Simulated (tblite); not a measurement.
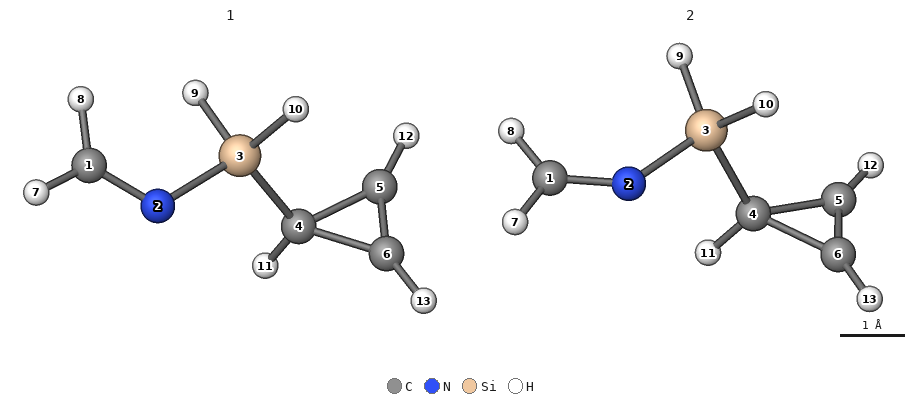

Two geometries of C4H7NSi, drawn at one scale. One is the start of a relaxation, the other its converged end. Style: ball-and-stick. Shown at a tilt.

All numbers below come from GFN2-xTB geometry optimisation, gas phase (tblite). 

Which one is relaxed?

Structure 2 is the relaxed one. The energy falls by 38.4 kJ/mol in 80 geometry steps. The largest move after the best rigid fit is that of H8, 0.75 Å. Largest moves by element: H 0.75 Å, Si 0.42 Å, N 0.39 Å, C 0.24 Å. Some distances before and after: C6–H13 1.108 → 1.061 Å, N2–Si3 1.766 → 1.723 Å, Si3–C4 1.852 → 1.887 Å, C1–N2 1.279 → 1.246 Å. Among the angles between lasting bonds that change: C1–N2–Si3 119.5° → 134.5°, N2–Si3–H9 104.6° → 117.2°, N2–Si3–C4 114.5° → 104.2°. Groups turn about N2–Si3 by about 35°. Cost: 0.34 s on 1 thread of Arm Neoverse V2, with other jobs on the host.
